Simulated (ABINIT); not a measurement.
**Sn2TeSe (P4mm): from the cell to the phonon bands**

Wanted: phonon bands, density of states and zone-centre response of Sn2TeSe (P4mm).

Main program and level: ABINIT 10.8.3; DFT LDA, scalar-relativistic, plane waves, HGH norm-conserving pseudopotentials.

The structure was built from a prototype and need not be the compound's stable phase.

### Step 1. Starting point

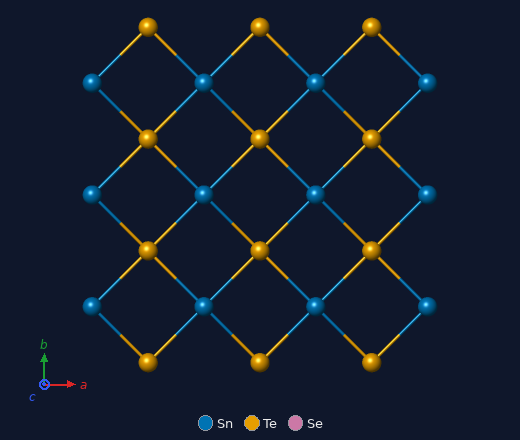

The starting structure, seen from above (tin blue, tellurium orange, selenium pink). 3×3×1 cells are drawn. Se lies hidden behind other atoms in this view. Some periodic images of atoms are drawn too.

### Step 2. A probe with smearing

A first run with smearing and empty bands tells whether the crystal has a gap, which decides between fixed occupations and smearing later on.

Input file probe.abi:

```
# ground state
tolvrs 1.0d-08
prtden 1
prtwf 1

# basis, mesh and filling
ecut 20.0
ixc 7
ngkpt 4 4 2
nshiftk 1
shiftk 0.0 0.0 0.0
istwfk *1
occopt 7
tsmear 0.005
nband 17
nstep 100
diemac 9.0
prtebands 0
prtgsr 0
useylm 1

# cell and atoms
acell 3*1.0 Angstrom
rprim 
    4.39773 0.0 0.0
    0.0 4.39773 0.0
    0.0 0.0 11.27898
ntypat 3
znucl 50 52 34
natom 4
typat 1 1 2 3
xred 
    0.5 0.0 0.3722291100
    0.0 0.5 0.6277708900
    0.5 0.0 0.6160394900
    0.0 0.5 0.3839605100
pp_dirpath "./pseudo"
pseudos "Sn.hgh, Te.hgh, Se.hgh"
```

The run is started by

```bash
$ OMP_NUM_THREADS=1 mpirun -n 4 abinit probe.abi > probe.log
```

Numbers of over 12 decimals in the logs are rounded to 6 here.

probe.abo, the main output file:

```text
[banners, grids, parts of the stress and lines that vanish by symmetry left out]
- input  file    -> probe.abi
- output file    -> probe.abo
- root for input  files -> probei
[...]
Symmetries : space group P4 m m (# 99); Bravais tP (primitive tetrag.)
[...]
mpw =        6322          nfft =      116640          nkpt =          12
[...]
== DATASET  1 ==================================================================
[...]
cutoff_energies: {ecut:  20.0, pawecutdg:  -1.0, }
[...]
Exchange-correlation functional for the present dataset will be:
  LDA: Perdew-Wang 92 LSD fit to Ceperley-Alder data - ixc=7
[...]
ETOT  1  -24.852029322049    -2.485E+01 1.690E-02 3.475E+02
 ETOT  2  -24.891048652659    -3.902E-02 5.848E-03 1.430E+02
 ETOT  3  -24.899001472191    -7.953E-03 5.720E-04 4.515E+01
 ETOT  4  -24.900194484383    -1.193E-03 7.434E-04 1.431E+01
 ETOT  5  -24.900358996380    -1.645E-04 4.701E-04 2.304E+00
[...]
ETOT 13  -24.900387917893    -6.246E-12 4.760E-05 1.405E-08
 ETOT 14  -24.900387917895    -1.851E-12 4.133E-05 6.123E-10
 At SCF step   14       vres2   =  6.12E-10 < tolvrs=  1.00E-08 =>converged.
[...]
sigma(1 1)=  4.72645916E-05  sigma(3 2)=  0.00000000E+00
  sigma(2 2)=  4.72645916E-05  sigma(3 1)=  0.00000000E+00
  sigma(3 3)=  1.18806290E-05  sigma(2 1)=  0.00000000E+00
[...]
convergence: {deltae: -1.851E-12, res2:  6.123E-10, residm:  4.133E-05, diffor: null, }
etotal    :  -2.49003879E+01
[...]
sigma(1 1)=  4.72645916E-05  sigma(3 2)=  0.00000000E+00
  sigma(2 2)=  4.72645916E-05  sigma(3 1)=  0.00000000E+00
  sigma(3 3)=  1.18806290E-05  sigma(2 1)=  0.00000000E+00
[...]
- sigma(1 1)=  1.39057229E+00  sigma(3 2)=  0.00000000E+00
- sigma(2 2)=  1.39057229E+00  sigma(3 1)=  0.00000000E+00
- sigma(3 3)=  3.49540173E-01  sigma(2 1)=  0.00000000E+00
[...]
fcart     -0.0000000000E+00 -0.0000000000E+00 -8.8236766438E-03
           strten      4.7264591615E-05  4.7264591615E-05  1.1880628985E-05
================================================================================

[key lines of the parts left out:]
pressure_GPa:  -1.0436E+00
```

The job ended after 13 s (4 MPI ranks of Arm Neoverse V2, shared host; 50 s of CPU time).

Read from the output:

```yaml
volume_per_atom: 54.53 Å³
pressure: -1.044 GPa
gap_on_the_k_mesh: 1.416 eV
```

A gap of 1.4 eV opens on this mesh, so the crystal is taken as an insulator; the printed pressure holds the stress of the finite basis too.

### Step 3. Rough relaxation

The typed start is rough, so a first relaxation with smearing and loose thresholds takes it towards rest cheaply.

Input file prerelax.abi:

```
# relaxation
ionmov 2
optcell 2
dilatmx 1.15
chkdilatmx 0
ntime 40
tolmxf 3.0d-04
tolvrs 1.0d-10
prtwf 0
prtden 0
chksymtnons 0

# basis, mesh and filling
ecut 21.0
ecutsm 3.0
ixc 7
ngkpt 4 4 2
nshiftk 1
shiftk 0.0 0.0 0.0
istwfk *1
occopt 7
tsmear 0.005
nband 17
nstep 100
diemac 9.0
prtebands 0
prtgsr 0
useylm 1

# cell and atoms
acell 3*1.0 Angstrom
rprim 
    4.39773 0.0 0.0
    0.0 4.39773 0.0
    0.0 0.0 11.27898
ntypat 3
znucl 50 52 34
natom 4
typat 1 1 2 3
xred 
    0.5 0.0 0.3722291100
    0.0 0.5 0.6277708900
    0.5 0.0 0.6160394900
    0.0 0.5 0.3839605100
pp_dirpath "./pseudo"
pseudos "Sn.hgh, Te.hgh, Se.hgh"
```

The run is started by

```bash
$ OMP_NUM_THREADS=1 mpirun -n 4 abinit prerelax.abi > prerelax.log
```

prerelax.abo, the main output file:

```text
[banners, grids, parts of the stress and lines that vanish by symmetry left out]
- input  file    -> prerelax.abi
- output file    -> prerelax.abo
- root for input  files -> prerelaxi
[...]
Symmetries : space group P4 m m (# 99); Bravais tP (primitive tetrag.)
[...]
mpw =       10352          nfft =      172800          nkpt =          12
[...]
== DATASET  1 ==================================================================
[...]
cutoff_energies: {ecut:  21.0, pawecutdg:  -1.0, }
[...]
Exchange-correlation functional for the present dataset will be:
  LDA: Perdew-Wang 92 LSD fit to Ceperley-Alder data - ixc=7
[...]
ETOT  1  -24.850048811235    -2.485E+01 1.619E-02 5.493E+02
 ETOT  2  -24.888657839348    -3.861E-02 3.914E-03 2.455E+02
 ETOT  3  -24.898723792016    -1.007E-02 1.474E-03 6.544E+01
 ETOT  4  -24.899835653640    -1.112E-03 9.976E-04 2.195E+01
[...]
ETOT 13  -24.905520336159     6.786E-13 1.532E-08 3.692E-11
 At SCF step   13       vres2   =  3.69E-11 < tolvrs=  1.00E-10 =>converged.
[...]
sigma(1 1)= -7.11140963E-07  sigma(3 2)=  0.00000000E+00
  sigma(2 2)= -7.11140963E-07  sigma(3 1)=  0.00000000E+00
  sigma(3 3)=  2.15065905E-07  sigma(2 1)=  0.00000000E+00
[...]
convergence: {deltae:  6.786E-13, res2:  3.692E-11, residm:  1.532E-08, diffor: null, }
etotal    :  -2.49055203E+01
[...]
At Broyd/MD step  11, gradients are converged :
[...]
sigma(1 1)= -7.11140963E-07  sigma(3 2)=  0.00000000E+00
  sigma(2 2)= -7.11140963E-07  sigma(3 1)=  0.00000000E+00
  sigma(3 3)=  2.15065905E-07  sigma(2 1)=  0.00000000E+00
[...]
- sigma(1 1)= -2.09224895E-02  sigma(3 2)=  0.00000000E+00
- sigma(2 2)= -2.09224895E-02  sigma(3 1)=  0.00000000E+00
- sigma(3 3)=  6.32745738E-03  sigma(2 1)=  0.00000000E+00
[...]
fcart     -0.0000000000E+00 -0.0000000000E+00  1.6302092486E-04
           strten     -7.1114096276E-07 -7.1114096276E-07  2.1506590508E-07
================================================================================

[key lines of the parts left out:]
pressure_GPa:   1.1839E-02
Total energy (etotal) [Ha]= -2.49055203361586E+01
```

It took 3.5 min on 4 MPI ranks.

Step by step:

| step | energy less that of the first step (eV) | largest force (eV/Å) | volume (Å³) |
| --- | --- | --- | --- |
| 1 | 0.0000 | 0.7449 | 218.14 |
| 2 | -0.0182 | 0.6851 | 217.59 |
| 3 | -0.0921 | 0.2627 | 212.70 |
| 4 | -0.0939 | 0.2621 | 212.43 |
| 5 | -0.1161 | 0.1759 | 206.91 |
| 6 | -0.1178 | 0.1784 | 206.99 |
| 7 | -0.1412 | 0.2822 | 208.65 |
| 8 | -0.1456 | 0.1996 | 209.30 |
| 9 | -0.1482 | 0.0938 | 209.64 |
| 10 | -0.1485 | 0.0795 | 209.50 |
| 11 | -0.1492 | 0.0084 | 209.23 |

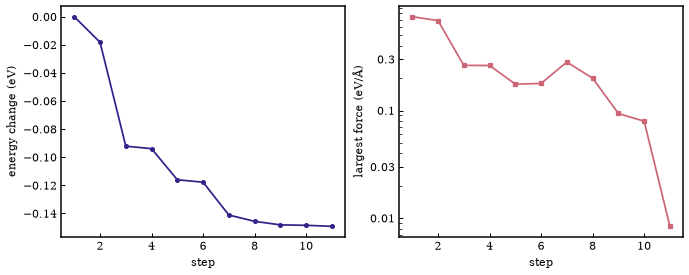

Energy and largest force along the relaxation.

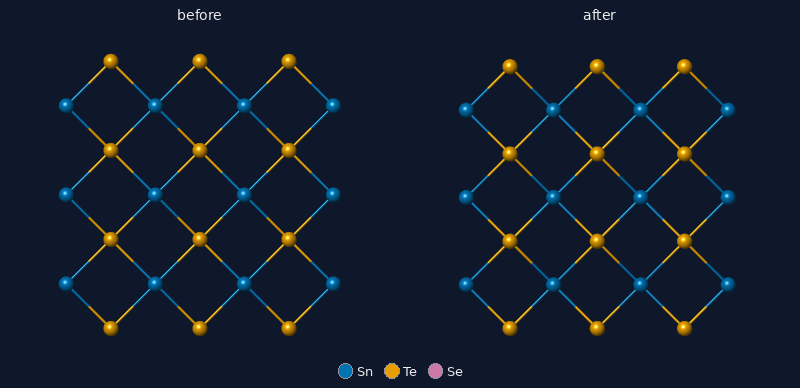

The structure before and after the relaxation, drawn at the same scale.

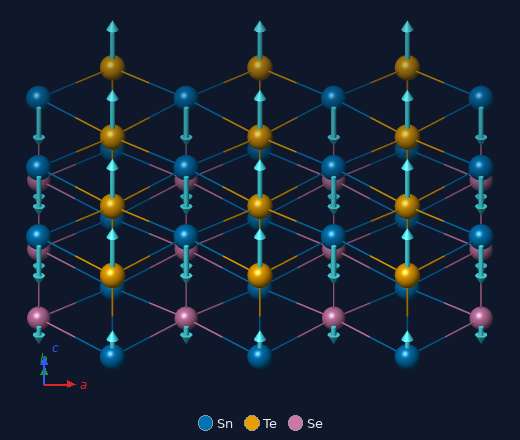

Displacements in the relaxation, exaggerated, measured against the changing cell; the longest in the cell stands for 0.22 Å. 3×3×1 cells are drawn. Some periodic images of atoms are drawn too.

```csv
"conventional cell, symmetrised",before,after,change
a (Å),4.398,4.311,-2.0 %
b (Å),4.398,4.311,-2.0 %
```

The atoms that moved most (Å, along periodic axes as changes of fractional coordinates times the final cell, across vacuum about the mean position):

| atom | dx | dy | dz | length |
| --- | --- | --- | --- | --- |
| Sn2 | 0.000 | 0.000 | -0.219 | 0.219 |
| Te3 | 0.000 | 0.000 | 0.217 | 0.217 |
| Sn1 | 0.000 | 0.000 | 0.099 | 0.099 |
| Se4 | 0.000 | 0.000 | -0.097 | 0.097 |

Final coordinates:

```cif
data_structure
_symmetry_space_group_name_H-M 'P 1'
_symmetry_Int_Tables_number 1
_cell_length_a 4.3111
_cell_length_b 4.3111
_cell_length_c 11.2576
_cell_angle_alpha 90.000
_cell_angle_beta 90.000
_cell_angle_gamma 90.000
_cell_volume 209.23
loop_
_atom_site_label
_atom_site_type_symbol
_atom_site_fract_x
_atom_site_fract_y
_atom_site_fract_z
_atom_site_occupancy
Sn1 Sn 0.50000 0.00000 0.38077 1
Sn2 Sn 0.00000 0.50000 0.60855 1
Te3 Te 0.50000 0.00000 0.63557 1
Se4 Se 0.00000 0.50000 0.37511 1
```

Numbers from this step:

```
volume per atom   : 52.31 Å³
pressure          : 0.01184 GPa
gap on the k-mesh : 1.297 eV
```

The volume changes by -4.1 % in this run and stands -4.1 % from the first cell.

### Step 4. Relaxing the cell and atoms

The harmonic expansion needs vanishing forces, and a free crystal bears no stress, so cell and atoms are brought to rest. Stress is more sensitive to the basis than forces are: the last 3 Ha under the cutoff are smoothed with ecutsm, and the cutoff is raised above that of the later runs.

Input file relax.abi:

```
# relaxation
ionmov 2
optcell 2
dilatmx 1.08
ntime 40
tolmxf 1.0d-05
tolvrs 1.0d-14
prtwf 0
prtden 0
chksymtnons 0

# basis, mesh and filling
ecut 26.0
ecutsm 3.0
ixc 7
ngkpt 6 6 2
nshiftk 1
shiftk 0.0 0.0 0.0
istwfk *1
occopt 1
nband 10
nstep 100
diemac 9.0
prtebands 0
prtgsr 0
useylm 1

# cell and atoms
acell 3*1.0 Angstrom
rprim 
    4.31106369 0.0 0.0
    0.0 4.31106369 0.0
    0.0 0.0 11.2575994
ntypat 3
znucl 50 52 34
natom 4
typat 1 1 2 3
xred 
    0.5 0.0 0.3807731525
    0.0 0.5 0.6085493531
    0.5 0.0 0.6355692010
    0.0 0.5 0.3751082934
pp_dirpath "./pseudo"
pseudos "Sn.hgh, Te.hgh, Se.hgh"
```

The run is started by

```bash
$ OMP_NUM_THREADS=1 mpirun -n 4 abinit relax.abi > relax.log
```

relax.abo, the main output file:

```text
[banners, grids, parts of the stress and lines that vanish by symmetry left out]
- input  file    -> relax.abi
- output file    -> relax.abo
- root for input  files -> relaxi
[...]
Symmetries : space group P4 m m (# 99); Bravais tP (primitive tetrag.)
[...]
mpw =       11312          nfft =      218700          nkpt =          20
[...]
== DATASET  1 ==================================================================
[...]
cutoff_energies: {ecut:  26.0, pawecutdg:  -1.0, }
[...]
Exchange-correlation functional for the present dataset will be:
  LDA: Perdew-Wang 92 LSD fit to Ceperley-Alder data - ixc=7
[...]
ETOT  1  -24.827918131368    -2.483E+01 2.922E-02 4.160E+02
 ETOT  2  -24.899000191434    -7.108E-02 1.027E-02 2.469E+02
 ETOT  3  -24.905185329309    -6.185E-03 8.345E-04 6.823E+01
 ETOT  4  -24.905907211974    -7.219E-04 8.765E-05 2.780E+01
 ETOT  5  -24.906088747325    -1.815E-04 8.515E-06 5.484E+00
[...]
At SCF step   19       vres2   =  5.43E-15 < tolvrs=  1.00E-14 =>converged.
[...]
sigma(1 1)= -5.14542760E-06  sigma(3 2)=  0.00000000E+00
  sigma(2 2)= -5.14542760E-06  sigma(3 1)=  0.00000000E+00
  sigma(3 3)= -1.24316913E-05  sigma(2 1)=  0.00000000E+00
[...]
convergence: {deltae: -2.423E-12, res2:  5.428E-15, residm:  2.911E-17, diffor: null, }
etotal    :  -2.49061414E+01
[...]
ETOT  1  -24.906127717309    -2.491E+01 4.414E-08 1.682E+00
[...]
At SCF step   16       vres2   =  3.40E-15 < tolvrs=  1.00E-14 =>converged.
[...]
sigma(1 1)= -4.48634632E-06  sigma(3 2)=  0.00000000E+00
  sigma(2 2)= -4.48634632E-06  sigma(3 1)=  0.00000000E+00
  sigma(3 3)= -1.02567165E-05  sigma(2 1)=  0.00000000E+00
[...]
convergence: {deltae:  1.116E-12, res2:  3.401E-15, residm:  1.048E-19, diffor: null, }
etotal    :  -2.49061637E+01
[...]
ETOT  1  -24.905299104281    -2.491E+01 1.040E-06 4.303E+01
[...]
At SCF step   18       vres2   =  5.16E-15 < tolvrs=  1.00E-14 =>converged.
[...]
sigma(1 1)= -1.15256448E-06  sigma(3 2)=  0.00000000E+00
  sigma(2 2)= -1.15256448E-06  sigma(3 1)=  0.00000000E+00
  sigma(3 3)=  1.33968481E-07  sigma(2 1)=  0.00000000E+00
[...]
convergence: {deltae:  3.944E-13, res2:  5.165E-15, residm:  4.427E-20, diffor: null, }
etotal    :  -2.49062151E+01
[...]
ETOT  1  -24.906213319910    -2.491E+01 2.142E-09 9.968E-02
[...]
At SCF step   17       vres2   =  4.36E-16 < tolvrs=  1.00E-14 =>converged.
[...]
sigma(1 1)= -9.65330846E-07  sigma(3 2)=  0.00000000E+00
  sigma(2 2)= -9.65330846E-07  sigma(3 1)=  0.00000000E+00
  sigma(3 3)=  4.59339386E-07  sigma(2 1)=  0.00000000E+00
[...]
convergence: {deltae: -2.693E-12, res2:  4.359E-16, residm:  1.920E-20, diffor: null, }
etotal    :  -2.49062153E+01
[...]
ETOT  1  -24.906211503130    -2.491E+01 4.280E-09 2.172E-01
[...]
sigma(1 1)= -6.53655269E-07  sigma(3 2)=  0.00000000E+00
  sigma(2 2)= -6.53655269E-07  sigma(3 1)=  0.00000000E+00
[...]
convergence: {deltae:  8.633E-13, res2:  1.517E-15, residm:  3.157E-21, diffor: null, }
etotal    :  -2.49062156E+01
[...]
ETOT  1  -24.906208156004    -2.491E+01 2.003E-09 4.351E-01
[...]
convergence: {deltae: -1.524E-12, res2:  2.703E-15, residm:  7.685E-20, diffor: null, }
etotal    :  -2.49062160E+01
[...]
ETOT  1  -24.906213275543    -2.491E+01 3.442E-09 1.779E-01
[...]
convergence: {deltae:  5.471E-13, res2:  1.562E-15, residm:  8.512E-20, diffor: null, }
etotal    :  -2.49062163E+01
[...]
ETOT  1  -24.906216311478    -2.491E+01 1.971E-08 2.852E-03
[...]
convergence: {deltae: -1.446E-12, res2:  1.295E-15, residm:  8.330E-20, diffor: null, }
etotal    :  -2.49062164E+01
[...]
ETOT  1  -24.906216131765    -2.491E+01 4.825E-03 1.480E-02
[...]
convergence: {deltae: -2.998E-12, res2:  6.710E-15, residm:  3.479E-18, diffor: null, }
etotal    :  -2.49062165E+01
[...]
ETOT  1  -24.906215887359    -2.491E+01 7.116E-06 2.828E-02
[...]
convergence: {deltae:  1.023E-12, res2:  3.272E-15, residm:  1.657E-19, diffor: null, }
etotal    :  -2.49062165E+01
[...]
ETOT  1  -24.906214772448    -2.491E+01 4.709E-03 8.026E-02
[...]
convergence: {deltae:  2.380E-12, res2:  6.849E-16, residm:  2.350E-21, diffor: null, }
etotal    :  -2.49062166E+01
[...]
ETOT  1  -24.906214359076    -2.491E+01 5.522E-09 9.668E-02
[...]
convergence: {deltae:  1.812E-12, res2:  9.718E-15, residm:  3.708E-20, diffor: null, }
etotal    :  -2.49062167E+01
[...]
ETOT  1  -24.906216265847    -2.491E+01 2.617E-09 1.748E-02
[...]
convergence: {deltae:  2.046E-12, res2:  7.346E-15, residm:  1.998E-19, diffor: null, }
etotal    :  -2.49062168E+01
[...]
ETOT  1  -24.906216737159    -2.491E+01 1.054E-09 5.598E-03
[...]
convergence: {deltae: -3.492E-12, res2:  6.060E-15, residm:  2.304E-19, diffor: null, }
etotal    :  -2.49062168E+01
[...]
ETOT  1  -24.906216752411    -2.491E+01 1.247E-09 3.771E-03
[...]
At SCF step   13       vres2   =  5.65E-15 < tolvrs=  1.00E-14 =>converged.
[...]
sigma(2 2)=  1.37475883E-08  sigma(3 1)=  0.00000000E+00
  sigma(3 3)=  6.07897032E-08  sigma(2 1)=  0.00000000E+00
[...]
convergence: {deltae:  2.444E-12, res2:  5.654E-15, residm:  1.416E-19, diffor: null, }
etotal    :  -2.49062168E+01
[...]
ETOT  1  -24.906216830152    -2.491E+01 5.711E-11 2.207E-04
[...]
ETOT 11  -24.906216835771     7.461E-14 1.110E-18 1.927E-13
 ETOT 12  -24.906216835770     1.020E-12 7.473E-20 8.413E-15
 At SCF step   12       vres2   =  8.41E-15 < tolvrs=  1.00E-14 =>converged.
[...]
sigma(1 1)=  1.85152932E-08  sigma(3 2)=  0.00000000E+00
  sigma(2 2)=  1.85152932E-08  sigma(3 1)=  0.00000000E+00
  sigma(3 3)=  6.59928576E-08  sigma(2 1)=  0.00000000E+00
[...]
convergence: {deltae:  1.020E-12, res2:  8.413E-15, residm:  7.473E-20, diffor: null, }
etotal    :  -2.49062168E+01
[...]
At Broyd/MD step  16, gradients are converged :
[...]
sigma(1 1)=  1.85152932E-08  sigma(3 2)=  0.00000000E+00
  sigma(2 2)=  1.85152932E-08  sigma(3 1)=  0.00000000E+00
  sigma(3 3)=  6.59928576E-08  sigma(2 1)=  0.00000000E+00
[...]
- sigma(1 1)=  5.44738734E-04  sigma(3 2)=  0.00000000E+00
- sigma(2 2)=  5.44738734E-04  sigma(3 1)=  0.00000000E+00
- sigma(3 3)=  1.94157690E-03  sigma(2 1)=  0.00000000E+00
[...]
fcart     -0.0000000000E+00 -0.0000000000E+00  4.5450000518E-06
           strten      1.8515293249E-08  1.8515293249E-08  6.5992857584E-08
================================================================================

[key lines of the parts left out:]
pressure_GPa:  -1.0104E-03
Total energy (etotal) [Ha]= -2.49062168357699E+01
```

The job ended after 6.6 min (4 MPI ranks).

The steps of the relaxation:

```
step  energy less that of the first step (eV)  largest force (eV/Å)  volume (Å³)
   1                                   0.0000                0.1401       209.23
   2                                  -0.0006                0.1169       209.37
   3                                  -0.0020                0.0068       210.09
   4                                  -0.0020                0.0078       210.13
   5                                  -0.0020                0.0081       210.18
   6                                  -0.0020                0.0097       210.26
   7                                  -0.0020                0.0075       210.31
   8                                  -0.0020                0.0040       210.32
   9                                  -0.0020                0.0045       210.31
  10                                  -0.0020                0.0050       210.29
  11                                  -0.0020                0.0060       210.27
  12                                  -0.0020                0.0055       210.25
  13                                  -0.0021                0.0031       210.25
  14                                  -0.0021                0.0013       210.26
  15                                  -0.0021                0.0005       210.27
  16                                  -0.0021                0.0003       210.27
```

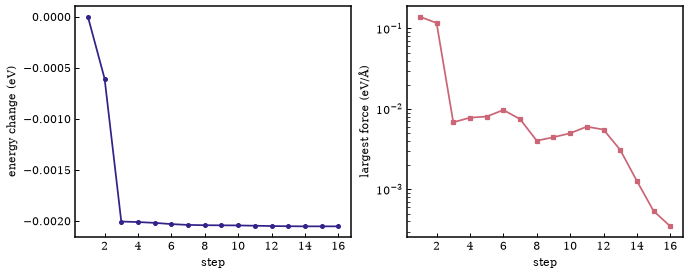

Energy and largest force along the relaxation.

```csv
"conventional cell, symmetrised",before,after,change
a (Å),4.311,4.318,+0.2 %
b (Å),4.311,4.318,+0.2 %
```

The atoms that moved most (Å, along periodic axes as changes of fractional coordinates times the final cell, across vacuum about the mean position):

| atom | dx | dy | dz | length |
| --- | --- | --- | --- | --- |
| Sn2 | 0.000 | 0.000 | 0.014 | 0.014 |
| Se4 | 0.000 | 0.000 | -0.009 | 0.009 |
| Sn1 | 0.000 | 0.000 | -0.008 | 0.008 |

The relaxed structure:

```xyz
4
Lattice="4.3176 0.0000 0.0000 0.0000 4.3176 0.0000 0.0000 0.0000 11.2796" Properties=species:S:1:pos:R:3
Sn    2.1588    0.0000    4.2900
Sn    0.0000    2.1588    6.8758
Te    2.1588    0.0000    7.1684
Se    0.0000    2.1588    4.2251
```

Read from the output:

| Item | Value |
| --- | --- |
| volume per atom | 52.57 Å³ |
| pressure | -0.001010 GPa |

The volume changes by +0.5 % in this run and stands -3.6 % from the first cell.

[end of part 1 of 4]

[Host names and launcher messages were left out of these logs when they were recorded.]

[Logs are printed without paths, hosts, clocks, repeated set-up lines and the standing remarks that a program may print on its own settings, such as how far it seeks lower states.]

[Hosts, paths, dates, database ids (printed as entryN), source tags and the programs' standing remarks are cut or masked in the printed files.]
